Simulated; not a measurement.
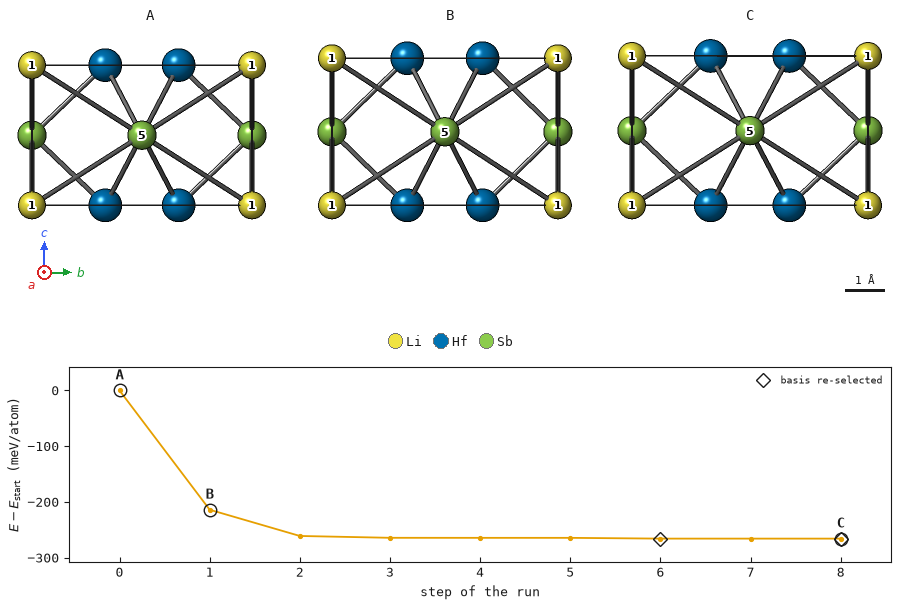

Frames of a relaxation of crystalline LiHf2Sb3 (built on the YB2Ru3-191 type type), marked on the history of the run. The picture is a ball-and-stick view of the cell of the calculation, seen along the a axis.

Computed with DFT, PBEsol, plane waves, PAW. Set-up: plane-wave cutoff 420 eV; k-point mesh 6 × 6 × 6; occupations fermi dirac; smearing width 0.03 eV; no spin polarisation; cell and atoms relaxed; force threshold 0.01 eV/Å; at most 120 steps.

Question: Describe the path.

Answer: No atom moves by more than 0.005 Å relative to the cell. The volume changes by +22.6 %, with a = b 6.643 → 7.127 Å (+7.3 %), c 3.666 → 3.906 Å (+6.5 %). Some distances before and after: Li–Sb 3.794 → 4.063 Å, Hf–Sb 2.653 → 2.837 Å. The space group stays P6/mmm (No. 191). The energy falls by 266 meV per atom in 6 accepted moves (8 points after the start). All forces vanish by symmetry, so only the cell relaxes. Pressure: 19.42 GPa at the start and 0.00 GPa at the end. The SCF was repeated twice at an unchanged geometry on a basis and grid sized afresh for the cell, which shifted the energy by 1.4 meV per atom at most. The run took 42 s on 2 threads of Intel(R) Xeon(R) Platinum 8488C (Sapphire Rapids), with other jobs on the host, peak memory 0.67 GiB. From step 0 to 1: volume +10.6 %, energy −214 meV per atom. From step 1 to 8: volume +10.9 %, energy −51.8 meV per atom.

```tsv
step	E − E(0), meV/atom	pressure, GPa	volume, Å³/atom	note
0	0.00	19.42	23.349	
1	-213.82	7.07	25.825	
2	-260.85	1.58	27.719	
3	-264.16	0.16	28.429	
4	-264.22	-0.01	28.559	
5	-264.23	0.01	28.588	
6	-265.61	0.05	28.588	same geometry, new basis
7	-265.61	0.00	28.634	
8	-265.62	0.00	28.634	same geometry, new basis
```
